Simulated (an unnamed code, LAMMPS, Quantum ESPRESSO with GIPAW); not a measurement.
# Melt-quench, DFT and GIPAW on a model phosphosilicate glass, part 3 of 3

LAMMPS, the unnamed code and Quantum ESPRESSO with GIPAW; PBE.

So far. Step 3 (Electric field gradients): The largest coupling is 7.8 MHz, on O23 (bridging P-O-Si).

## 5. Shieldings

Level of this step: DFT, PBE, plane-wave PAW (pslibrary 1.0.0 recipes), scalar-relativistic, GIPAW shieldings (Quantum ESPRESSO with GIPAW).

A weak, long-wave magnetic field induces currents, and the field that they make at each nucleus is its shielding.

nmr.in reads:

```
&inputgipaw
  job = 'nmr'
  prefix = 'x'
  tmp_dir = './tmp/'
  restart_mode = 'from_scratch'
  verbosity = 'low'
  q_gipaw = 0.01
  spline_ps = .true.
  conv_threshold = 1.0d-12
  use_nmr_macroscopic_shape = .false.
  pawproj(1) = .true.
  pawproj(2) = .true.
  pawproj(3) = .true.
  pawproj(4) = .true.
/
```

Launch:

```console
mpirun -np 4 gipaw.x -in nmr.in > nmr.out
```

The program printed:

```text
[banner, memory and clock lines left out]
[a note of our patched build left out]

     Parallelizing q-star over 1 images

     IMPORTANT: XC functional enforced from input :
     Exchange-correlation= PBE
                           (   1   4   3   4   0   0   0)
     Any further DFT definition will be discarded
     Please, verify this is what you really want

     Check: negative core charge=   -0.000001
[...]
alpha_pv=    101.2460 eV

     spline_ps is .false., expect some extrapolation errors

     q-space interpolation up to    84.00 Rydberg

     GIPAW job: nmr
     NMR macroscopic correction: no
[...]
Computing the magnetic susceptibility     isolve=0    ethr=  0.1000E-11
     Starting from scratch
     k-point #    1 of     4      pool #  1
[...]
End of magnetic susceptibility calculation

     f-sum rule (1st term):
          -156.1419         -0.0051          0.0052
            -0.0048       -156.0544          0.0089
             0.0049          0.0085       -156.1253

     f-sum rule (2nd term):
            -5.8087          0.0084         -0.0046
             0.0087         -5.8340         -0.0056
            -0.0044         -0.0057         -5.8125

     f-sum rule (should be  -161.9229):
          -161.9506          0.0033          0.0006
             0.0039       -161.8884          0.0033
             0.0005          0.0029       -161.9378

[... susceptibilities left out ...]
     Contributions to the NMR chemical shifts: -------------------------------

     Macroscopic shape contribution in ppm:                    0.00
             0.0000          0.0000          0.0000
             0.0000          0.0000          0.0000
             0.0000          0.0000          0.0000

     Core contribution in ppm:

     Atom  1  P   pos: (  0.934969  0.362859  0.223190)  core sigma:         908.79
     Atom  2  P   pos: (  0.316249  0.751432  0.326491)  core sigma:         908.79
     Atom  3  Si  pos: (  0.182043  0.425827  0.845273)  core sigma:         837.79
     Atom  4  Si  pos: (  0.070021  0.183761  0.542042)  core sigma:         837.79
     Atom  5  Si  pos: (  0.707384  0.173843  0.636783)  core sigma:         837.79
     Atom  6  Na  pos: (  1.025544  0.633691  0.500435)  core sigma:         377.27
     Atom  7  Na  pos: (  0.684325  0.781646  0.327207)  core sigma:         377.27
     Atom  8  Na  pos: (  0.516404  0.458601  0.617051)  core sigma:         377.27
     Atom  9  Na  pos: (  0.808972  0.586646  0.840694)  core sigma:         377.27
     Atom 10  Na  pos: (  0.372640  0.344144  0.292538)  core sigma:         377.27
     Atom 11  Na  pos: (  0.401957  0.747296  0.849580)  core sigma:         377.27
     Atom 12  Na  pos: (  0.594194  0.237362  0.038336)  core sigma:         377.27
     Atom 13  Na  pos: (  1.018195  0.858308  0.943590)  core sigma:         377.27
     Atom 14  O   pos: (  0.378181  0.442326  0.880819)  core sigma:         271.07
     Atom 15  O   pos: (  0.146150  0.262828  0.712588)  core sigma:         271.07
     Atom 16  O   pos: (  0.157477  0.684045  0.248899)  core sigma:         271.07
     Atom 17  O   pos: (  0.091779  0.591219  0.780809)  core sigma:         271.07
     Atom 18  O   pos: (  0.903581  0.099413  0.565446)  core sigma:         271.07
[...]
Atom 28  O   pos: (  0.750814  0.345821  0.734167)  core sigma:         271.07

     Bare contribution in ppm:

     Atom  1  P   pos: (  0.934969  0.362859  0.223190)  bare sigma:         -39.54
[...]
Atom  2  P   pos: (  0.316249  0.751432  0.326491)  bare sigma:         -40.52
[...]
Atom  3  Si  pos: (  0.182043  0.425827  0.845273)  bare sigma:         -26.18
[...]
Atom  4  Si  pos: (  0.070021  0.183761  0.542042)  bare sigma:         -26.49
[...]
Atom  5  Si  pos: (  0.707384  0.173843  0.636783)  bare sigma:         -27.40
[...]
Atom  4  Si  pos: (  0.070021  0.183761  0.542042)  Total sigma:         429.03
[...]
Si      4    anisotropy:     54.67    eta:    0.9896
[...]
Atom  5  Si  pos: (  0.707384  0.173843  0.636783)  Total sigma:         384.73
[...]
Si      5    anisotropy:   -118.17    eta:    0.6038
[...]
Atom  6  Na  pos: (  1.025544  0.633691  0.500435)  Total sigma:         537.31
[...]
Na      6    anisotropy:    -25.47    eta:    0.9378
[...]
Atom  7  Na  pos: (  0.684325  0.781646  0.327207)  Total sigma:         550.23
[...]
Na      7    anisotropy:     23.70    eta:    0.4654
[...]
Atom  8  Na  pos: (  0.516404  0.458601  0.617051)  Total sigma:         522.05
[...]
Na      8    anisotropy:     33.24    eta:    0.9317
[...]
Atom  9  Na  pos: (  0.808972  0.586646  0.840694)  Total sigma:         514.09
[...]
Na      9    anisotropy:     35.07    eta:    0.6262
[...]
Atom 10  Na  pos: (  0.372640  0.344144  0.292538)  Total sigma:         556.25
[...]
Na     10    anisotropy:     27.33    eta:    0.7907
[...]
Atom 11  Na  pos: (  0.401957  0.747296  0.849580)  Total sigma:         549.61
[...]
Na     11    anisotropy:     28.79    eta:    0.8975
[...]
Atom 12  Na  pos: (  0.594194  0.237362  0.038336)  Total sigma:         528.29
[...]
Na     12    anisotropy:    -19.08    eta:    0.4139
[...]
Atom 13  Na  pos: (  1.018195  0.858308  0.943590)  Total sigma:         550.63
[...]
Na     13    anisotropy:    -24.98    eta:    0.8846
[...]
Atom 14  O   pos: (  0.378181  0.442326  0.880819)  Total sigma:         213.80
[...]
O      14    anisotropy:     76.16    eta:    0.1856
[...]
Atom 15  O   pos: (  0.146150  0.262828  0.712588)  Total sigma:         195.51
[...]
O      15    anisotropy:     86.14    eta:    0.1331
[...]
Atom 16  O   pos: (  0.157477  0.684045  0.248899)  Total sigma:         141.23
[...]
O      16    anisotropy:     89.87    eta:    0.3116
[...]
Atom 17  O   pos: (  0.091779  0.591219  0.780809)  Total sigma:         209.45
[...]
O      17    anisotropy:     76.78    eta:    0.0882
[...]
Atom 18  O   pos: (  0.903581  0.099413  0.565446)  Total sigma:         181.06
[...]
O      18    anisotropy:     59.27    eta:    0.3383
[...]
Atom 19  O   pos: (  0.424732  0.615621  0.407009)  Total sigma:         166.45
[...]
O      19    anisotropy:     98.32    eta:    0.3110
[...]
Atom 20  O   pos: (  0.030681  0.336301  0.405744)  Total sigma:         151.77
[...]
O      20    anisotropy:     95.73    eta:    0.0809
[...]
Atom 21  O   pos: (  0.646801  0.027952  0.766370)  Total sigma:         213.78
[...]
O      21    anisotropy:     54.98    eta:    0.6372
[...]
Atom 22  O   pos: (  0.840300  0.202220  0.197541)  Total sigma:         149.34
[...]
O      22    anisotropy:     74.95    eta:    0.1045
[...]
Atom 23  O   pos: (  0.093364  0.329316  0.105041)  Total sigma:         148.44
[...]
O      23    anisotropy:     98.69    eta:    0.1092
[...]
Atom 24  O   pos: (  0.586907  0.206483  0.479934)  Total sigma:         192.64
[...]
O      24    anisotropy:     61.24    eta:    0.3781
[...]
Atom 25  O   pos: (  0.837889  0.524229  0.213438)  Total sigma:         164.38
[...]
O      25    anisotropy:     85.25    eta:    0.2786
[...]
Atom 26  O   pos: (  0.225371  0.074140  0.464796)  Total sigma:         150.07
[...]
O      26    anisotropy:    111.55    eta:    0.1800
[...]
Atom 27  O   pos: (  0.418489  0.861373  0.206612)  Total sigma:         162.22
[...]
O      27    anisotropy:     95.12    eta:    0.2639
[...]
Atom 28  O   pos: (  0.750814  0.345821  0.734167)  Total sigma:         197.71
[...]
O      28    anisotropy:     57.06    eta:    0.3212
[...]
```

This build of gipaw.x prints that it isn't audited and that its numbers are no references by themselves.

The f-sum rule, a check on cutoff and mesh, is missed by at most 0.035 electrons on its diagonal, or 0.001 an atom.

## 6. NMR parameters atom by atom

A spectrum shows classes of sites and no single atoms, so each atom is labelled by its neighbours.

Shifts follow from reference lines fitted to measured solids with this functional and these files. 29Si: δ = (307.6 − σ) / 1.246, zero at TMS, fitted to 11 measured sites in Al2Si2O5(OH)4, Al2SiO5, BaSiO3, Li2Si2O5, LiAlSi2O6, Mg3Si4O10(OH)2, Na2Si2O5, SiO2 and SrLi2SiO4 and others, with a scatter of 1.4 ppm (standard error over the points kept); 31P: δ = (280.8 − σ) / 1.327, zero at 85 % H3PO4, fitted to 6 measured sites in AlPO4, BPO4, CaHPO4·2H2O, GaPO4, Li3PO4 and NH4H2PO4, with a scatter of 0.93 ppm (standard error over the points kept); 23Na: δ = (558.5 − σ) / 1.367, zero at aqueous Na+, fitted to 5 measured sites in Na2S, Na2Si2O5, NaCl, NaF and NaOH, with a scatter of 2.9 ppm (standard error over the points kept); 17O: δ = (263.5 − σ) / 1.182, zero at liquid water, fitted to 7 measured sites in Al2O3, Li2SO4·H2O, MgO, Na2Si2O5 and SiO2, with a scatter of 5.0 ppm (standard error over the points kept). Those crystals were relaxed in atoms and cell by the unnamed code on the PAW set used for this model (soft_1). The σ that goes into the lines is σ_iso plus the shape term of a spherical sample, 7.3 ppm here. The silicon line rests on four-coordinate oxides alone. Of the shifts, some of 23Na (fitted from 7.17 to 49.8 ppm) lie beyond the fitted range, where the error can exceed the scatter.

The shieldings hold no macroscopic shape term. Neighbours count within bond cut-offs, each next neighbour once, also across a shared edge; Qn counts bridges to any network cation, and angles are those at anions between two network cations; modifiers count anions within a fixed reach (Li 2.6, Na and Ca 3.0, Sr 3.2, Ba 3.4, K 3.45 Å to O), and bonds to H stay out of an anion's mean; (×n) marks like atoms. Qn is a tetrahedron with n bridging anions; a number in brackets is a coordination number. C_Q is for 23Na and 17O.

| atom | surroundings | further | mean bond (Å) | bridge angle (°) | σ_iso (ppm) | span (ppm) | δ_iso (ppm) | C_Q (MHz) | η_Q |
| --- | --- | --- | --- | --- | --- | --- | --- | --- | --- |
| P1 | Q2 | next 2 Si | 1.566 | 139 | 291.0 | 225.8 | -13.2 | - | - |
| P2 | Q1 | next 1 Si | 1.565 | 145 | 272.3 | 157.9 | 0.9 | - | - |
| Si3 | Q2 | next 1 P, 1 Si | 1.658 | 149 | 406.9 | 186.7 | -85.5 | - | - |
| Si4 | Q4 | next 2 P, 2 Si | 1.644 | 139 | 429.0 | 72.7 | -103.3 | - | - |
| Si5 | Q1 | next 1 Si | 1.664 | 126 | 384.7 | 142.0 | -67.8 | - | - |
| Na6 | Na[6] | - | 2.499 | - | 537.3 | 33.4 | 10.1 | 5.20 | 0.66 |
| Na7 | Na[5] | - | 2.463 | - | 550.2 | 27.4 | 0.7 | 3.88 | 0.63 |
| Na8 | Na[4] | - | 2.323 | - | 522.0 | 43.6 | 21.3 | 4.77 | 0.85 |
| Na9 | Na[4] | - | 2.273 | - | 514.1 | 42.4 | 27.1 | -4.10 | 0.38 |
| Na10 | Na[7] | - | 2.640 | - | 556.2 | 34.5 | -3.7 | 4.29 | 0.68 |
| Na11 | Na[4] | - | 2.524 | - | 549.6 | 37.4 | 1.1 | -3.27 | 0.57 |
| Na12 | Na[5] | - | 2.379 | - | 528.3 | 21.7 | 16.7 | 2.77 | 0.54 |
| Na13 | Na[6] | - | 2.598 | - | 550.6 | 32.3 | 0.4 | 4.64 | 0.56 |
| O14 | non-bridging Si-O | near 4 Na | 1.607 | - | 213.8 | 80.9 | 35.9 | -2.97 | 0.37 |
| O15 | bridging Si-O-Si | near 1 Na | 1.671 | 152 | 195.5 | 90.0 | 51.4 | -6.21 | 0.35 |
| O16 | non-bridging P-O | near 2 Na | 1.519 | - | 141.2 | 99.2 | 97.3 | -4.93 | 0.14 |
| O17 | non-bridging Si-O | near 4 Na | 1.600 | - | 209.4 | 79.0 | 39.6 | -2.80 | 0.13 |
| O18 | bridging Si-O-Si | near 2 Na | 1.702 | 126 | 181.1 | 66.0 | 63.6 | -5.10 | 0.51 |
| O19 | non-bridging P-O | near 3 Na | 1.539 | - | 166.5 | 108.5 | 76.0 | -5.48 | 0.02 |
| O20 | bridging P-O-Si | near 2 Na | 1.657 | 131 | 151.8 | 98.3 | 88.4 | -7.25 | 0.38 |
| O21 | non-bridging Si-O | near 3 Na | 1.641 | - | 213.8 | 66.7 | 35.9 | -2.90 | 0.11 |
| O22 | non-bridging P-O | near 3 Na | 1.512 | - | 149.3 | 77.6 | 90.4 | -5.83 | 0.18 |
| O23 | bridging P-O-Si | near 2 Na | 1.653 | 146 | 148.4 | 102.3 | 91.2 | -7.82 | 0.27 |
| O24 | non-bridging Si-O | near 3 Na | 1.610 | - | 192.6 | 69.0 | 53.8 | -3.32 | 0.50 |
| O25 | non-bridging P-O | near 3 Na | 1.515 | - | 164.4 | 93.2 | 77.7 | -5.68 | 0.30 |
| O26 | bridging P-O-Si | near 2 Na | 1.654 | 145 | 150.1 | 118.2 | 89.8 | -7.75 | 0.04 |
| O27 | non-bridging P-O | near 4 Na | 1.543 | - | 162.2 | 103.5 | 79.5 | -5.75 | 0.24 |
| O28 | non-bridging Si-O | near 3 Na | 1.626 | - | 197.7 | 63.2 | 49.5 | -2.89 | 0.27 |

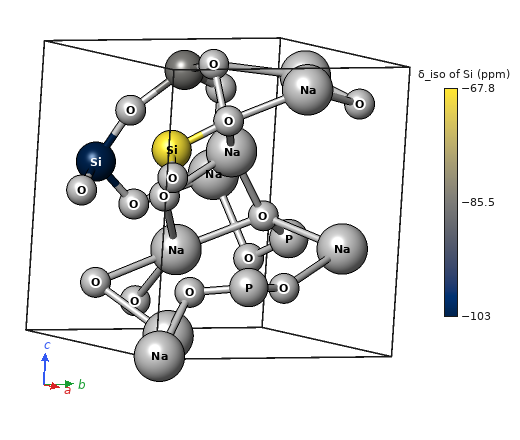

The Si atoms coloured by δ_iso.

Gathered by surroundings (P_Q = |C_Q| (1 + η²/3)^½):

| nucleus | surroundings | atoms | scale | mean (ppm) | range (ppm) | mean P_Q (MHz) |
| --- | --- | --- | --- | --- | --- | --- |
| 29Si | Q1 | 1 | δ_iso | -67.8 | - | - |
| 29Si | Q2 | 1 | δ_iso | -85.5 | - | - |
| 29Si | Q4 | 1 | δ_iso | -103.3 | - | - |
| 31P | Q1 | 1 | δ_iso | 0.9 | - | - |
| 31P | Q2 | 1 | δ_iso | -13.2 | - | - |
| 23Na | Na[4] | 3 | δ_iso | 16.5 | 1.1 to 27.1 | 4.32 |
| 23Na | Na[5] | 2 | δ_iso | 8.7 | 0.7 to 16.7 | 3.52 |
| 23Na | Na[6] | 2 | δ_iso | 5.3 | 0.4 to 10.1 | 5.22 |
| 23Na | Na[7] | 1 | δ_iso | -3.7 | - | 4.61 |
| 17O | bridging P-O-Si | 3 | δ_iso | 89.8 | 88.4 to 91.2 | 7.69 |
| 17O | non-bridging P-O | 5 | δ_iso | 84.2 | 76.0 to 97.3 | 5.57 |
| 17O | bridging Si-O-Si | 2 | δ_iso | 57.5 | 51.4 to 63.6 | 5.83 |
| 17O | non-bridging Si-O | 5 | δ_iso | 42.9 | 35.9 to 53.8 | 3.03 |

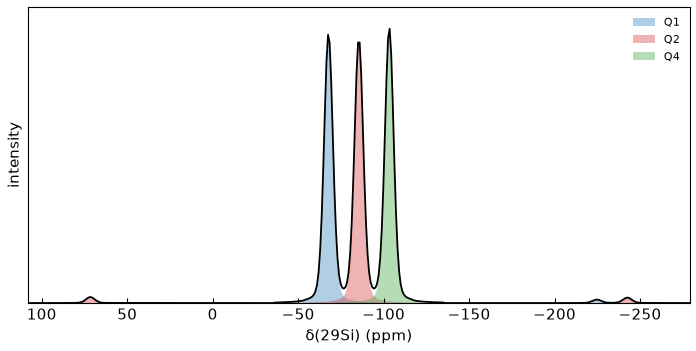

Simulated spectrum: 29Si MAS at 12.5 kHz, 9.4 T (79.6 MHz), lines broadened by 6 ppm; rigid lattice, with dipolar and J couplings left out. Well-separated maxima, weaker and overlapping ones left out (ppm: height): -68: 0.98, -86: 0.95, -104: 1.00. Spinning sidebands lie 157 ppm apart.

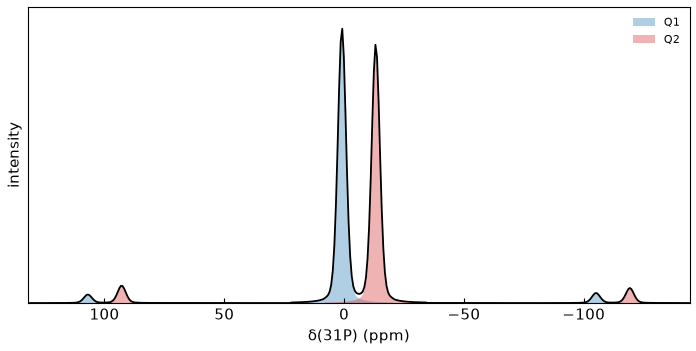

Simulated spectrum: 31P MAS at 30 kHz, 16.4 T (282.9 MHz), lines broadened by 4 ppm; rigid lattice, with dipolar and J couplings left out. Well-separated maxima, weaker and overlapping ones left out (ppm: height): 93.1: 0.06, 0.8: 1.00, -13.1: 0.94, -119.2: 0.05. Spinning sidebands lie 106 ppm apart.

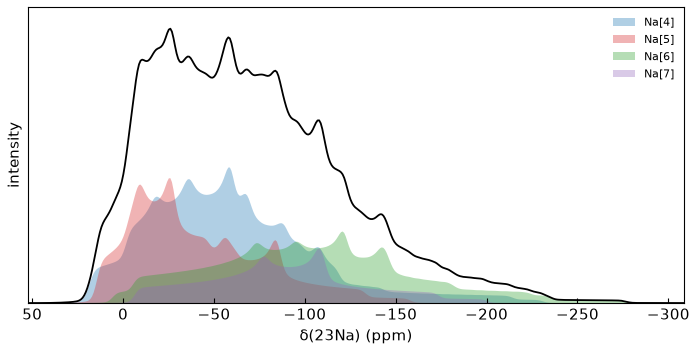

Simulated spectrum: 23Na fast MAS, 7.05 T (79.4 MHz), central transition to second order, lines broadened by 5 ppm; rigid lattice, with dipolar and J couplings and satellite transitions left out. Well-separated maxima, weaker and overlapping ones left out (ppm: height): -26: 1.00, -58: 0.97, -108: 0.67.

## 7. Results

```yaml
non_bridging_anions_per_network_cation: 2.00
29si_in_q1: 1 atom, mean δ_iso -67.8 ppm
29si_in_q2: 1 atom, mean δ_iso -85.5 ppm
29si_in_q4: 1 atom, mean δ_iso -103.3 ppm
31p_in_q1: 1 atom, mean δ_iso 0.9 ppm
31p_in_q2: 1 atom, mean δ_iso -13.2 ppm
23na_na_with_4_neighbours: 3 atoms, mean δ_iso 16.5 ppm, mean P_Q 4.32 MHz
23na_na_with_5_neighbours: 2 atoms, mean δ_iso 8.7 ppm, mean P_Q 3.52 MHz
23na_na_with_6_neighbours: 2 atoms, mean δ_iso 5.3 ppm, mean P_Q 5.22 MHz
23na_na_with_7_neighbours: 1 atom, mean δ_iso -3.7 ppm, mean P_Q 4.61 MHz
17o_bridging_p_o_si: 3 atoms, mean δ_iso 89.8 ppm, mean P_Q 7.69 MHz
17o_non_bridging_p_o: 5 atoms, mean δ_iso 84.2 ppm, mean P_Q 5.57 MHz
17o_bridging_si_o_si: 2 atoms, mean δ_iso 57.5 ppm, mean P_Q 5.83 MHz
17o_non_bridging_si_o: 5 atoms, mean δ_iso 42.9 ppm, mean P_Q 3.03 MHz
```

What this shows: The 28 atoms fall into 13 classes of surroundings; 29Si covers δ_iso -103.3 to -67.8 ppm over Q1, Q2 and Q4. The mean 29Si shift falls with the number of bridging anions, by 9 to 18 ppm per bridge from Q1 to Q4, the order on which Qn assignments rest, though with so few atoms angles weigh in as well. The mean 31P shift falls with the number of bridging anions, by 14 ppm per bridge from Q1 to Q2, the order on which Qn assignments rest, though with so few atoms angles weigh in as well. The 23Na shift falls as the mean bond lengthens (correlation -0.94 over 8 atoms). Non-bridging oxygens have smaller couplings than bridging ones (mean P_Q 4.3 against 6.9 MHz), as their bonds to the modifiers are more ionic. The cell grew by 1.4 % in volume. A cell this small, quenched at 50 K/ps, samples local units but gives no reliable shares of them. Strain and the lack of motion tend to raise the couplings of tetrahedral and modifier sites above measured ones. In tests on four oxide crystals this set-up gave field gradients 4 to 9 % above those of a second PAW code at oxygen, and 6 % below at Al in corundum. The k mesh (2×2×2, shifted) is coarse and was not converged for this cell.

[Banner, clock, file and message-heading lines were taken out of the pw.x and gipaw.x logs.]

[Logs are printed without paths, hosts, clocks, repeated set-up lines and the standing remarks that a program may print on its own settings, such as how far it seeks lower states.]

[Hosts, paths, dates, database ids (printed as entryN), source tags and the programs' standing remarks are cut or masked in the printed files.]

[Where a shifted k mesh is named, it is that of the shielding runs; field gradients and relaxations by the unnamed code can have run on the unshifted mesh.]

[This study's Quantum ESPRESSO runs used a patched development version (8.0dev).]
